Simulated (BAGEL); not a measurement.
**BCl2F (dichlorofluoroborane): HF/6-311+G(d,p) (density fitting with cc-pvqz-jkfit)**

What is the vertical singlet–triplet gap of BCl2F (dichlorofluoroborane) at HF/6-311+G** (density fitting with cc-pvqz-jkfit)? 

Program for the calculation: BAGEL 1.2.2.

2 further runs of the same task are left out: 2 set aside as unsound or not needed.

**1. The structure to begin with**

The species is BCl2F (4 atoms), meant as a singlet with charge 0. As SMILES, `FB(Cl)Cl`. Geometry: relaxed at PBE0-D4/def2-TZVP.

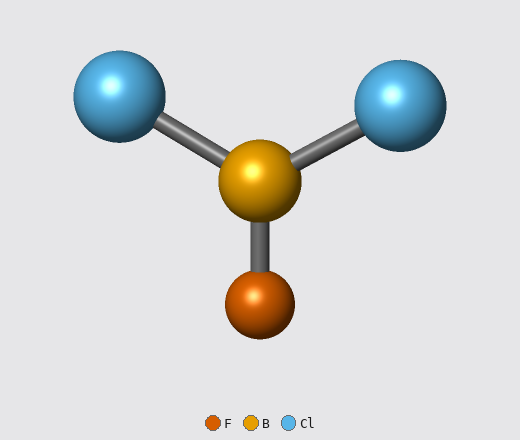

The structure, seen from a chosen angle (fluorine orange, boron amber, chlorine blue).

**2. A single-point energy at HF/6-311+G(d,p) (density fitting with cc-pvqz-jkfit)**

Input file input.json:

```json
{ "bagel" : [

{
  "title" : "molecule",
  "basis" : "6-311+gss.json",
  "df_basis" : "cc-pvqz-jkfit",
  "angstrom" : true,
  "geometry" : [
    { "atom" : "F", "xyz" : [       0.114370,      -1.165320,      -0.781190 ] },
    { "atom" : "B", "xyz" : [       0.007910,      -0.080610,      -0.054040 ] },
    { "atom" : "Cl", "xyz" : [      -1.549540,       0.373780,       0.571420 ] },
    { "atom" : "Cl", "xyz" : [       1.427260,       0.872140,       0.263810 ] }
  ]
},

{ "title" : "hf" },

{ "title" : "print", "file" : "orbitals.molden", "orbitals" : true }

]}
```

The basis set 6-311+G** is read from a file made from the Basis Set Exchange's data (not shown).

Launch:

```bash
$ BAGEL_NUM_THREADS=1 BAGEL input.json > input.out
```

Standard output:

```text
* using 1 threads per process

  ===============================================================
  ===============================================================

  *** Geometry ***

  { "atom" : "F", "xyz" : [      0.216128,     -2.202136,     -1.476235 ] },
  { "atom" : "B", "xyz" : [      0.014948,     -0.152331,     -0.102121 ] },
  { "atom" : "Cl", "xyz" : [     -2.928206,      0.706342,      1.079827 ] },
  { "atom" : "Cl", "xyz" : [      2.697131,      1.648106,      0.498529 ] },

  Number of auxiliary basis functions:      508

  Since a DF basis is specified, we compute 2- and 3-index integrals:
    o Being stored without compression. Storage requirement is 0.044 GB

  Number of basis functions:      104
  Number of electrons      :       48

    * METHOD: MOLECULE                             0.22

  *** RHF ***

  === Nuclear Repulsion ===
   181.6690727857

      * DIIS with orbital gradients will be used.

  === RHF iteration (6-311+gss.json) ===
      0      -1043.12075564          0.02349627           0.08
      1      -1043.24637734          0.01632336           0.07
      2      -1043.31904078          0.00135944           0.07
      3      -1043.32013360          0.00040808           0.07
      4      -1043.32023117          0.00008291           0.07
      5      -1043.32023583          0.00002634           0.07
      6      -1043.32023651          0.00000916           0.07
      7      -1043.32023659          0.00000130           0.07
      8      -1043.32023660          0.00000051           0.07
      9      -1043.32023660          0.00000024           0.07
     10      -1043.32023660          0.00000004           0.07
     11      -1043.32023660          0.00000001           0.07
     12      -1043.32023660          0.00000000           0.07
    * SCF iteration converged.

    * Permanent dipole moment:
           (    0.009491,    -0.096688,    -0.064811) a.u.

    * METHOD: HF                                   1.09

    * METHOD: PRINT                                0.02

  ===============================================================
```

It took 1.5 s on 1 thread of Arm Neoverse V2, shared host; peak memory 0.14 GiB.

**3. The triplet at the same level**

Input file input.json:

```json
{ "bagel": [

{
  "title": "molecule",
  "basis": "6-311+gss.json",
  "df_basis": "cc-pvqz-jkfit",
  "angstrom": true,
  "geometry": [
    { "atom": "F", "xyz": [    0.114370,   -1.165320,   -0.781190 ] },
    { "atom": "B", "xyz": [    0.007910,   -0.080610,   -0.054040 ] },
    { "atom": "Cl", "xyz": [   -1.549540,    0.373780,    0.571420 ] },
    { "atom": "Cl", "xyz": [    1.427260,    0.872140,    0.263810 ] }
  ]
},
{ "title": "uhf", "nopen": 2 },
{ "title": "print", "file": "orbitals.molden", "orbitals": true }

]}
```

The basis set 6-311+G** is read from a file made from the Basis Set Exchange's data (not shown).

Launch:

```bash
$ BAGEL_NUM_THREADS=1 BAGEL input.json > input.out
```

Standard output:

```text
* using 1 threads per process

  ===============================================================
  ===============================================================

  *** Geometry ***

  { "atom" : "F", "xyz" : [      0.216128,     -2.202136,     -1.476235 ] },
  { "atom" : "B", "xyz" : [      0.014948,     -0.152331,     -0.102121 ] },
  { "atom" : "Cl", "xyz" : [     -2.928206,      0.706342,      1.079827 ] },
  { "atom" : "Cl", "xyz" : [      2.697131,      1.648106,      0.498529 ] },

  Number of auxiliary basis functions:      508

  Since a DF basis is specified, we compute 2- and 3-index integrals:
    o Being stored without compression. Storage requirement is 0.044 GB

  Number of basis functions:      104
  Number of electrons      :       48

    * METHOD: MOLECULE                             0.22

  *** Open-shell HF ***

  === Nuclear Repulsion ===
   181.6690727857

      * DIIS with orbital gradients will be used.

  === UHF iteration (6-311+gss.json) ===
      0      -1042.85809736          0.04449854           0.15
      1      -1042.97545357          0.03197423           0.15
      2      -1043.01997598          0.02048338           0.15
      3      -1043.04992791          0.00085150           0.15
      4      -1043.05051333          0.00023731           0.15
      5      -1043.05061116          0.00008657           0.15
      6      -1043.05063579          0.00003933           0.15
      7      -1043.05063959          0.00001214           0.15
      8      -1043.05063996          0.00000583           0.15
      9      -1043.05064005          0.00000259           0.15
     10      -1043.05064006          0.00000184           0.15
     11      -1043.05064006          0.00000134           0.15
     12      -1043.05064007          0.00000075           0.15
     13      -1043.05064007          0.00000032           0.15
     14      -1043.05064007          0.00000013           0.15
     15      -1043.05064007          0.00000010           0.15
     16      -1043.05064007          0.00000009           0.15
     17      -1043.05064007          0.00000010           0.15
     18      -1043.05064007          0.00000007           0.15
     19      -1043.05064007          0.00000005           0.15
     20      -1043.05064007          0.00000004           0.15
     21      -1043.05064007          0.00000004           0.15
     22      -1043.05064007          0.00000003           0.15
     23      -1043.05064007          0.00000003           0.15
     24      -1043.05064007          0.00000003           0.15
     25      -1043.05064007          0.00000002           0.15
     26      -1043.05064007          0.00000002           0.15
     27      -1043.05064007          0.00000002           0.15
     28      -1043.05064007          0.00000002           0.15
     29      -1043.05064007          0.00000002           0.15
     30      -1043.05064007          0.00000002           0.15
     31      -1043.05064007          0.00000002           0.15
     32      -1043.05064007          0.00000002           0.15
     33      -1043.05064007          0.00000002           0.15
     34      -1043.05064007          0.00000002           0.15
     35      -1043.05064007          0.00000001           0.15
     36      -1043.05064007          0.00000001           0.15
     37      -1043.05064007          0.00000001           0.15
    * SCF iteration converged.

    * S^2 (UHF) is 2.0376

    * Permanent dipole moment:
           (    0.064898,    -0.661249,    -0.443294) a.u.

    * METHOD: UHF                                  5.89

    * METHOD: PRINT                                0.02

  ===============================================================
```

Wall time 6.3 s (1 thread of Arm Neoverse V2, shared host); peak memory 0.14 GiB.

**4. Summary of results**

Level: HF/6-311+G** (density fitting with cc-pvqz-jkfit).

```
                                        quantity           value
                           singlet: total energy  -1043.32024 Eh
                          singlet: dipole moment          0.30 D
                            singlet: HOMO energy       -12.91 eV
                            singlet: LUMO energy         1.26 eV
                          singlet: HOMO–LUMO gap        14.17 eV
                           triplet: total energy  -1043.05064 Eh
                          triplet: dipole moment          2.03 D
                                   triplet: ⟨S²⟩           2.038
vertical energy of the triplet above the singlet        7.336 eV
```

What this shows: At this shape the triplet lies 7.34 eV (169 kcal/mol) above the singlet.
